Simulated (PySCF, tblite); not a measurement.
# C6H11BF2O: geometry, infrared bands and NMR shifts

Aim: predict the infrared bands and NMR shifts of C6H11BF2O (`B[C@H](OC(F)F)C(=C)CC`).

Programs: tblite 0.8.0 and PySCF 2.14.0, with density-fitted response routines of our own. Each step states its level of theory. These are calculated values for one molecule in the gas phase, unless marked as measured. Atoms are numbered from 0 throughout.

### Step 1. Starting geometry

21 atoms, charge 0, multiplicity 1; geometry from: force field or distance geometry start.

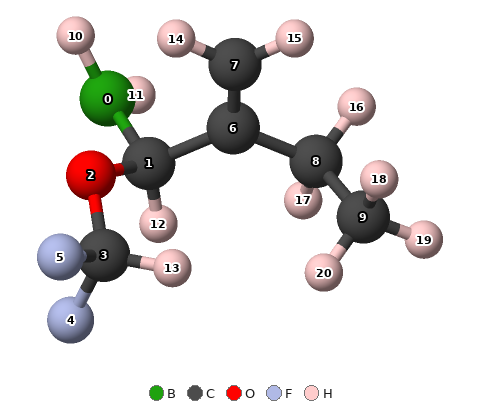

As it starts; boron green, carbon dark grey, oxygen red, fluorine light blue, hydrogen pink, atoms numbered.

### Step 2. Geometry optimisation with GFN2-xTB

What the job is given:

```
{"job": {"kind": "relax", "xc": "GFN2-xTB", "basis": "xTB"}, "charge": 0, "multiplicity": 1}
B     -1.532000     2.094500     0.003800
C     -0.996900     0.634200     0.286200
O     -1.011300     0.404200     1.698900
C     -1.132000    -0.963400     1.974500
F     -2.423900    -1.407300     1.745900
F     -0.852600    -1.169200     3.317800
C      0.419900     0.502000    -0.255800
C      1.468000     1.046000     0.406700
C      0.654100    -0.204700    -1.572000
C      1.308400    -1.562400    -1.369400
H     -1.133300     2.990500     0.656800
H     -1.869700     2.361000    -1.097700
H     -1.689300    -0.055300    -0.235900
H     -0.407500    -1.579900     1.388700
H      1.316800     1.578400     1.342100
H      2.466300     0.970100     0.015300
H      1.288400     0.435300    -2.223800
H     -0.316200    -0.358000    -2.104700
H      2.298400    -1.443200    -0.870600
H      1.474500    -2.043600    -2.354500
H      0.661000    -2.212300    -0.752700
```

Command:

```console
> OMP_NUM_THREADS=1 python probes_run.py task.json out
```

One launch serves the whole session: the jobs run in the order shown.

Output:

```text
step      E/eV     max force
  0    -902.64873    2.475
  1    -902.87097    1.256
  2    -902.94256    0.900
  3    -902.98328    0.702
  4    -903.02037    0.353
  5    -903.03035    0.202
  6    -903.03571    0.129
  7    -903.03813    0.137
  8    -903.04033    0.141
  9    -903.04235    0.141
 10    -903.04492    0.135
 11    -903.04835    0.171
 12    -903.05296    0.207
 13    -903.05810    0.158
 14    -903.06292    0.152
 15    -903.06710    0.121
 16    -903.07088    0.172
 17    -903.07444    0.163
 18    -903.07775    0.135
 19    -903.08094    0.144
 20    -903.08421    0.154
 21    -903.08751    0.132
 22    -903.09054    0.115
 23    -903.09333    0.150
 24    -903.09611    0.132
 25    -903.09881    0.114
 26    -903.10125    0.126
 27    -903.10352    0.135
 28    -903.10587    0.130
 29    -903.10830    0.106
 30    -903.11043    0.102
 31    -903.11217    0.121
 32    -903.11392    0.118
 33    -903.11606    0.120
 34    -903.11836    0.120
 35    -903.12022    0.122
 36    -903.12193    0.120
 37    -903.12350    0.086
 38    -903.12629    0.103
 39    -903.12814    0.095
 40    -903.13069    0.104
 41    -903.13306    0.112
 42    -903.13606    0.143
 43    -903.13864    0.108
 44    -903.14075    0.110
 45    -903.14235    0.096
 46    -903.14358    0.087
 47    -903.14439    0.065
 48    -903.14485    0.059
 49    -903.14519    0.059
 50    -903.14551    0.045
 51    -903.14603    0.042
 52    -903.14630    0.038
 53    -903.14661    0.045
 54    -903.14687    0.047
 55    -903.14723    0.046
 56    -903.14761    0.047
 57    -903.14797    0.040
 58    -903.14829    0.037
 59    -903.14857    0.037
 60    -903.14884    0.037
 61    -903.14909    0.035
 62    -903.14930    0.034
 63    -903.14951    0.036
 64    -903.14976    0.033
 65    -903.15011    0.054
 66    -903.15061    0.062
 67    -903.15129    0.066
 68    -903.15213    0.067
 69    -903.15303    0.068
 70    -903.15389    0.068
 71    -903.15463    0.064
 72    -903.15518    0.048
 73    -903.15559    0.047
 74    -903.15601    0.060
 75    -903.15656    0.079
 76    -903.15731    0.092
 77    -903.15838    0.067
 78    -903.15927    0.054
 79    -903.15958    0.053
 80    -903.16019    0.042
 81    -903.16063    0.038
 82    -903.16102    0.044
 83    -903.16126    0.035
 84    -903.16151    0.033
 85    -903.16173    0.030
 86    -903.16191    0.028
 87    -903.16207    0.026
 88    -903.16226    0.030
 89    -903.16248    0.032
 90    -903.16273    0.039
 91    -903.16299    0.039
 92    -903.16327    0.052
 93    -903.16363    0.052
 94    -903.16409    0.054
 95    -903.16460    0.053
 96    -903.16504    0.049
 97    -903.16543    0.043
 98    -903.16586    0.037
 99    -903.16631    0.044
100    -903.16668    0.040
101    -903.16691    0.035
102    -903.16707    0.033
103    -903.16719    0.028
104    -903.16732    0.021
105    -903.16743    0.021
106    -903.16752    0.022
107    -903.16760    0.019
108    -903.16768    0.017
109    -903.16775    0.016
110    -903.16782    0.013
111    -903.16790    0.016
112    -903.16797    0.020
113    -903.16805    0.020
114    -903.16812    0.022
115    -903.16819    0.019
116    -903.16827    0.021
117    -903.16833    0.014
118    -903.16837    0.014
119    -903.16841    0.014
120    -903.16845    0.015
121    -903.16851    0.016
122    -903.16856    0.014
123    -903.16858    0.011
124    -903.16860    0.008
```

The steps of the relaxation: (not every step is listed)

```csv
step,energy from step 0 (eV),largest force (eV/Å)
0,0.0000,2.4745
1,-0.2222,1.2559
2,-0.2938,0.8997
3,-0.3346,0.7015
4,-0.3716,0.3525
5,-0.3816,0.2024
6,-0.3870,0.1291
7,-0.3894,0.1371
8,-0.3916,0.1408
19,-0.4322,0.1445
30,-0.4617,0.1018
41,-0.4843,0.1122
52,-0.4976,0.0378
63,-0.5008,0.0355
74,-0.5073,0.0604
85,-0.5130,0.0304
96,-0.5163,0.0495
107,-0.5189,0.0191
118,-0.5196,0.0137
119,-0.5197,0.0137
120,-0.5197,0.0154
121,-0.5198,0.0161
122,-0.5198,0.0143
123,-0.5199,0.0110
124,-0.5199,0.0081
```

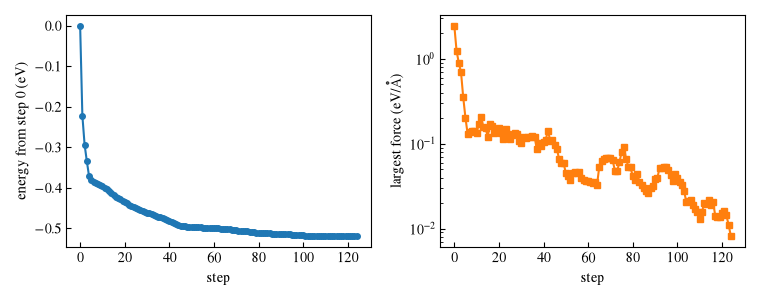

Energy and force, step by step.

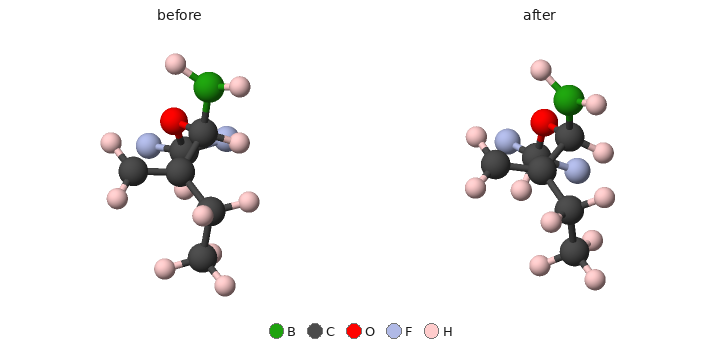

The geometry before (left) and after (right).

Distances of close pairs at the start and the end, largest changes first:

| bond | before (Å) | after (Å) | change (Å) |
| --- | --- | --- | --- |
| O2–C3 | 1.400 | 1.340 | -0.060 |
| C3–F5 | 1.387 | 1.340 | -0.047 |
| C9–H18 | 1.115 | 1.088 | -0.027 |
| C8–H17 | 1.117 | 1.091 | -0.027 |
| C9–H19 | 1.109 | 1.087 | -0.022 |
| C6–C7 | 1.354 | 1.333 | -0.021 |
| C8–H16 | 1.112 | 1.092 | -0.021 |
| C9–H20 | 1.105 | 1.088 | -0.017 |

The final coordinates are the input of the step that follows.

### Step 3. Harmonic vibrations with GFN2-xTB

What the job is given:

```
{"job": {"kind": "ir", "xc": "GFN2-xTB", "basis": "xTB"}, "charge": 0, "multiplicity": 1}
B     -1.236901     1.999192    -0.229162
C     -1.084965     0.503953     0.216192
O     -1.241065     0.269556     1.621987
C     -0.840358    -0.943198     2.028337
F     -1.691775    -1.930294     1.609403
F     -0.866404    -0.982727     3.367765
C      0.363895     0.576705    -0.237086
C      1.283842     1.171934     0.521692
C      0.691396    -0.069381    -1.554004
C      0.905151    -1.575068    -1.376480
H     -1.156763     2.840115     0.570094
H     -1.396509     2.234842    -1.359737
H     -1.620075    -0.271301    -0.337982
H      0.171920    -1.243844     1.689045
H      1.038131     1.587167     1.483428
H      2.316651     1.226176     0.218782
H      1.597552     0.376510    -1.968167
H     -0.124244     0.096776    -2.258997
H      1.745229    -1.763966    -0.711295
H      1.117153    -2.038345    -2.336565
H      0.019219    -2.047861    -0.957723
```

Output:

```text
mode    cm-1     km/mol
  1      38.9      1.44
  2      66.5      1.52
  3      71.0      0.48
  4      87.5      4.05
  5     100.5      7.89
  6     170.9      4.16
  7     215.1      0.33
  8     226.6      2.87
  9     263.0      4.34
 10     334.2      4.86
 11     355.1      1.43
 12     412.6      9.71
 13     458.5      4.57
 14     497.5      3.81
 15     524.0      7.65
 16     573.8     15.23
 17     626.5     30.30
 18     699.4      1.73
 19     786.5     28.67
 20     806.2     78.98
 21     820.3     15.31
 22     855.7     21.64
 23     903.4     30.86
 24     931.7     22.43
 25     946.3    233.83
 26     979.3      1.20
 27    1019.9     25.22
 28    1070.7     12.03
 29    1082.6     64.20
 30    1085.2    105.36
 31    1089.9     52.81
 32    1115.7     21.15
 33    1152.3    326.30
 34    1174.1     30.03
 35    1218.5      1.38
 36    1254.9      3.84
 37    1282.2     41.83
 38    1295.6     34.72
 39    1312.5      1.39
 40    1325.5      5.73
 41    1398.9      1.31
 42    1411.9      1.58
 43    1482.1      1.10
 44    1501.4      5.48
 45    1503.6      3.73
 46    1669.2     12.87
 47    2674.8     73.45
 48    2732.6     79.23
 49    2825.5     60.80
 50    2938.0     26.76
 51    2984.7     23.22
 52    2995.7     19.61
 53    3033.3     37.37
 54    3035.4     30.05
 55    3046.7     26.76
 56    3103.2      8.88
 57    3139.5     18.06
```

The strongest bands and the atoms that carry them (share of the mass-weighted mode):

| cm⁻¹ | km/mol | atoms |
| --- | --- | --- |
| 806 | 79.0 | H11 29 %, H10 23 %, B0 19 % |
| 946 | 233.8 | C3 61 %, F4 28 % |
| 1083 | 64.2 | C8 20 %, C3 16 %, C9 13 %, H18 12 % |
| 1085 | 105.4 | C3 35 %, F5 18 % |
| 1152 | 326.3 | C3 49 %, O2 42 % |
| 2675 | 73.5 | H11 71 %, H10 24 % |
| 2733 | 79.2 | H10 68 %, H11 21 %, B0 11 % |
| 2826 | 60.8 | H13 94 % |

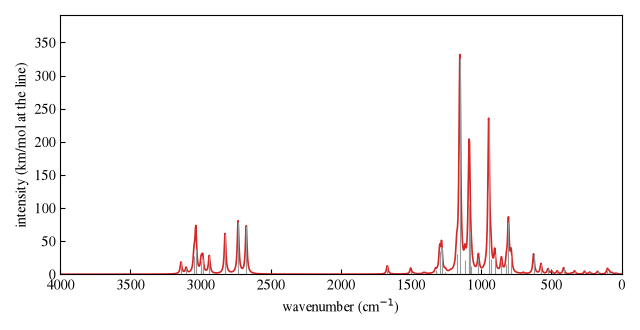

The infrared spectrum from these modes, unscaled. Lines are broadened to a width of 14 cm⁻¹ (Lorentzian).

### Step 4. Nuclear shieldings: PBE0/pcSseg-1

Same as in step 3 but for these lines:

```diff
@@ -1,2 +1,2 @@
-{"job": {"kind": "ir", "xc": "GFN2-xTB", "basis": "xTB"}, "charge": 0, "multiplicity": 1}
+{"job": {"kind": "nmr", "xc": "PBE0", "basis": "pcSseg-1"}, "charge": 0, "multiplicity": 1}
 B     -1.236901     1.999192    -0.229162
```

Method: GIAO PBE0/pcSseg-1 NMR shielding, non-relativistic, gas phase.

Output:

```text
coarse grid: 17680 points
cycle   1  E = -534.1111652725  dE =  1.314e+00  |g| = 8.762e-01  |ddm| = 3.946e+00
cycle   2  E = -534.0114810536  dE =  9.968e-02  |g| = 1.212e+00  |ddm| = 1.179e+00
cycle   3  E = -534.2475101171  dE = -2.360e-01  |g| = 6.958e-02  |ddm| = 6.780e-01
cycle   4  E = -534.2481713556  dE = -6.612e-04  |g| = 4.275e-02  |ddm| = 9.191e-02
cycle   5  E = -534.2485795554  dE = -4.082e-04  |g| = 1.268e-02  |ddm| = 4.761e-02
cycle   6  E = -534.2486116297  dE = -3.207e-05  |g| = 3.984e-03  |ddm| = 1.212e-02
cycle   7  E = -534.2486152869  dE = -3.657e-06  |g| = 7.756e-04  |ddm| = 3.752e-03
final grid: 171968 points
cycle   8  E = -534.3310652147  dE = -7.143e-05  |g| = 1.247e-02  |ddm| = 4.508e-02
cycle   9  E = -534.3310424157  dE =  2.280e-05  |g| = 1.684e-02  |ddm| = 2.182e-02
cycle  10  E = -534.3310974966  dE = -5.508e-05  |g| = 1.641e-03  |ddm| = 1.293e-02
cycle  11  E = -534.3310980481  dE = -5.516e-07  |g| = 3.791e-04  |ddm| = 1.626e-03
cycle  12  E = -534.3310980721  dE = -2.396e-08  |g| = 1.668e-04  |ddm| = 3.943e-04
cycle  13  E = -534.3310980780  dE = -5.922e-09  |g| = 4.408e-05  |ddm| = 1.760e-04
cycle  14  E = -534.3310980784  dE = -4.320e-10  |g| = 1.361e-05  |ddm| = 4.773e-05
converged SCF energy = -534.3310980784

GIAO shielding tensors (ppm)
atom      isotropic    diamagn.    paramagn.     s11        s22        s33       span
  0 B       57.003     194.106    -137.103     12.360     28.181    130.468    118.109
  1 C      101.859     249.521    -147.662     70.639    101.539    133.399     62.759
  2 O      207.150     397.507    -190.358    167.023    222.122    232.304     65.281
  3 C       63.007     246.581    -183.575     43.628     70.068     75.324     31.697
  4 F      273.456     473.806    -200.351    197.561    255.005    367.801    170.239
  5 F      275.893     467.921    -192.028    182.386    297.662    347.631    165.245
  6 C       46.509     268.577    -222.068    -68.556     53.629    154.454    223.010
  7 C       48.181     253.777    -205.596    -72.799     54.158    163.184    235.984
  8 C      152.093     247.303     -95.211    141.036    142.140    173.102     32.066
  9 C      169.270     248.644     -79.374    152.849    168.942    186.019     33.170
 10 H       26.240      30.697      -4.458     22.102     26.673     29.944      7.842
 11 H       26.903      30.691      -3.789     23.471     26.467     30.770      7.299
 12 H       26.399      33.458      -7.059     22.607     26.182     30.409      7.801
 13 H       25.388      31.587      -6.199     22.457     25.449     28.258      5.801
 14 H       25.774      32.459      -6.685     21.353     25.058     30.912      9.559
 15 H       25.426      32.138      -6.712     21.532     24.640     30.106      8.574
 16 H       29.496      31.730      -2.234     24.982     28.497     35.008     10.026
 17 H       29.853      32.040      -2.187     25.462     29.071     35.026      9.565
 18 H       30.819      31.154      -0.335     27.437     28.918     36.103      8.666
 19 H       30.341      28.670       1.671     25.935     27.062     38.028     12.093
 20 H       30.149      31.759      -1.610     25.592     30.258     34.596      9.004
```

It took 1.8 min on 1 thread of Arm Neoverse N1, shared host; peak memory 1.1 GiB.

The references, computed at this level on geometries of the same kind, shield at (ppm): ¹H TMS 31.72, ¹³C TMS 186.9, ¹⁹F CFCl3 170.9, ¹⁷O H2O 336.1, ¹¹B BF3·OEt2 100.1. Their shielding less the atom's gives the shift. The references are single molecules in the gas phase, so shifts against H2O, NH3, PH3, H3PO4 or CFCl3 are not on the usual liquid scales and can be off by tens of ppm. Atoms listed in one row are averaged.

```
        atoms                                      environment  σ (ppm)  δ (ppm)  δ scaled to CDCl3
           C6                  fully substituted alkene carbon     46.5    140.4              135.1
           C7                             terminal =CH2 carbon     48.2    138.7              133.5
           C3                       sp3 CH bonded to 2 F and O     63.0    123.9              119.0
           C1                 allylic sp3 CH bonded to B and O    101.9     85.1               81.1
           C8                                  allylic sp3 CH2    152.1     34.8               32.1
           C9                                    methyl carbon    169.3     17.7               15.3
          H13        hydrogen on an sp3 CH bonded to 2 F and O    25.39     6.33               6.07
          H15               hydrogen on a terminal =CH2 carbon    25.43     6.29               6.04
          H14               hydrogen on a terminal =CH2 carbon    25.77     5.94               5.71
          H12  hydrogen on an allylic sp3 CH bonded to B and O    26.40     5.32               5.12
     H10, H11                  hydrogen on a boron bonded to C    26.57     5.15                  –
          H16                   hydrogen on an allylic sp3 CH2    29.50     2.22               2.20
          H17                   hydrogen on an allylic sp3 CH2    29.85     1.86               1.86
H18, H19, H20                      hydrogen on a methyl carbon    30.44     1.28               1.31
           B0                           boron bonded to C, 2 H     57.0     43.1                  –
           O2                                     ether oxygen    207.1    128.9                  –
           F4                          fluorine of a CF2 group    273.5   -102.5                  –
           F5                          fluorine of a CF2 group    275.9   -104.9                  –
```

The scaled column applies a straight-line fit of computed shieldings to shifts measured in CDCl3, and one for carbons that bear F (root-mean-square error 0.16 ppm for H, 1.9 ppm for C).

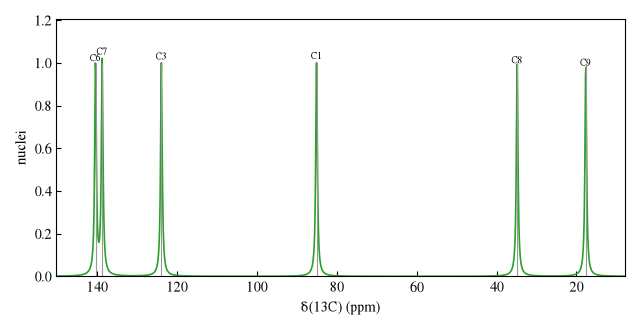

¹³C lines at the computed shifts, without couplings. Lines are broadened to a width of 0.49 ppm (Lorentzian).

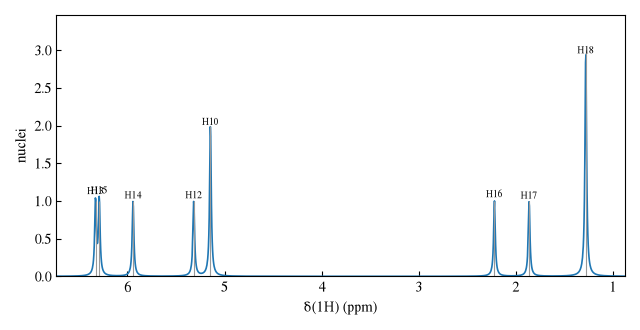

¹H lines at the computed shifts, without couplings. Lines are broadened to a width of 0.02 ppm (Lorentzian).

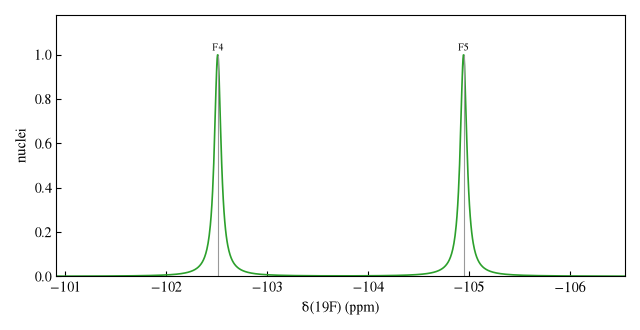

¹⁹F lines at the computed shifts, without couplings. Lines are broadened to a width of 0.08 ppm (Lorentzian).

The run also stored atomic charges by several schemes (e):

```
atoms  Mulliken    IAO  Hirshfeld  ESP fit
   B0      0.16   0.00       0.10     0.11
   C1      0.08  -0.06      -0.02     0.21
   O2     -0.47  -0.36      -0.13    -0.39
   C3      0.69   0.61       0.20     0.56
   F4     -0.32  -0.33      -0.13    -0.25
   F5     -0.28  -0.29      -0.11    -0.22
   C6     -0.64   0.02       0.03    -0.15
   C7      0.05  -0.29      -0.07    -0.38
   C8     -0.12  -0.26      -0.06     0.14
   C9     -0.28  -0.41      -0.11    -0.26
```

Hirshfeld charges:

B0 0.10; C1 -0.02; O2 -0.13; C3 0.20; F4 -0.13; F5 -0.11; C6 0.03; C7 -0.07; C8 -0.06; C9 -0.11; H10 -0.05; H11 -0.05; H12 0.04; H13 0.03; H14 0.06; H15 0.06; H16 0.05; H17 0.05; H18 0.04; H19 0.05; H20 0.04

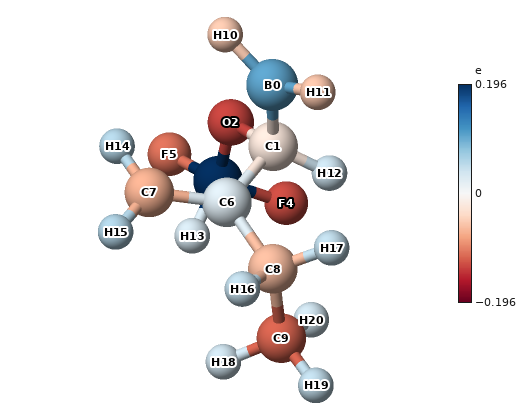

Hirshfeld charges, as colours on the atoms.

Mayer bond orders: B0–C1 0.93, C1–O2 0.82, O2–C3 1.07, C3–F4 0.94, C3–F5 1.01, C1–C6 0.92, C6–C7 1.86, C6–C8 1.01, C8–C9 1.04.

Orbitals, density, ELF and potential are computed afterwards from the orbital file.

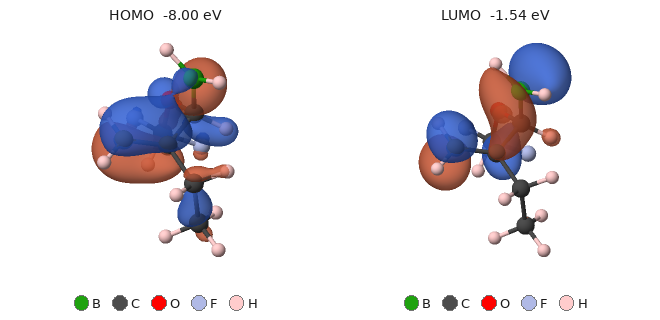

PBE0/pcSseg-1 orbitals near the gap, drawn at the value that encloses 70 % of each; the two colours are the two signs.

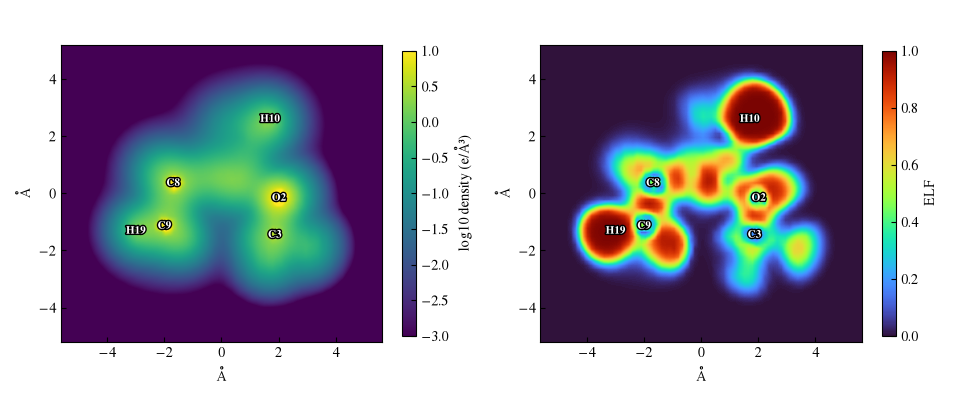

Density (left) and ELF (right) in a plane through or near 6 of the atoms.

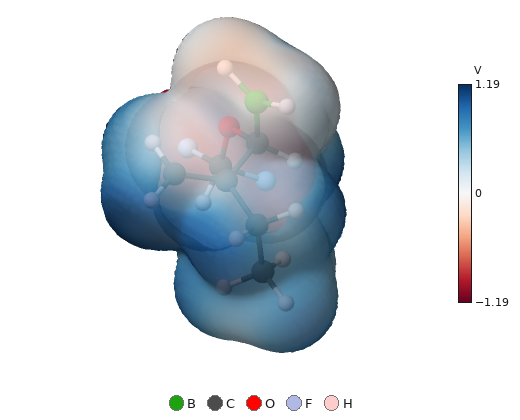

Electrostatic potential on the surface of density 0.002 e/bohr³; red is low, blue high. It runs from -1.19 V near O2 to 1.16 V near H15.

### Step 5. Outcome

| quantity | value |
| --- | --- |
| strongest single infrared mode (GFN2-xTB) | 1152 cm⁻¹, 326 km/mol |
| zero-point energy (GFN2-xTB) | 101.1 kcal/mol |
| ¹³C shifts against TMS (PBE0/pcSseg-1) | 140.4, 138.7, 123.9, 85.1, 34.8, 17.7 ppm |
| ¹H shifts against TMS (PBE0/pcSseg-1, means over atoms taken as alike) | 6.33, 6.29, 5.94, 5.32, 5.15, 2.22, 1.86, 1.28 ppm |
| ¹¹B shifts against BF3·OEt2 (PBE0/pcSseg-1) | 43.1 ppm |
| ¹⁷O shifts against H2O (PBE0/pcSseg-1) | 128.9 ppm |
| ¹⁹F shifts against CFCl3 (PBE0/pcSseg-1) | -102.5, -104.9 ppm |
| surface potential, least and greatest | -1.19 V and 1.16 V |

What this shows: The optimisation took 124 steps and gained 0.520 eV; among the close pairs (by a distance rule), O2–C3 changed most, from 1.400 to 1.340 Å. No mode is imaginary among the 57: a minimum at this level. The strongest single mode, at 1152 cm⁻¹, moves mainly C3 and O2. Unscaled tight-binding wavenumbers are off by several per cent, some by more. Its intensities can rank the bands wrongly. The most deshielded carbon is C6 (fully substituted alkene carbon), at 140.4 ppm: as expected for a trigonal carbon in a double bond. H13 (hydrogen on an sp3 CH bonded to 2 F and O) lies farthest downfield among hydrogen, at 6.33 ppm; its carbon carries F and O, which withdraws density. At PBE0/pcSseg-1: The largest span, 236 ppm, is at C7, where the paramagnetic term is -206 ppm. By nearest atom (PBE0/pcSseg-1), the HOMO sits on C7 30 %; C6 21 % and the LUMO on B0 32 %; C7 22 %.
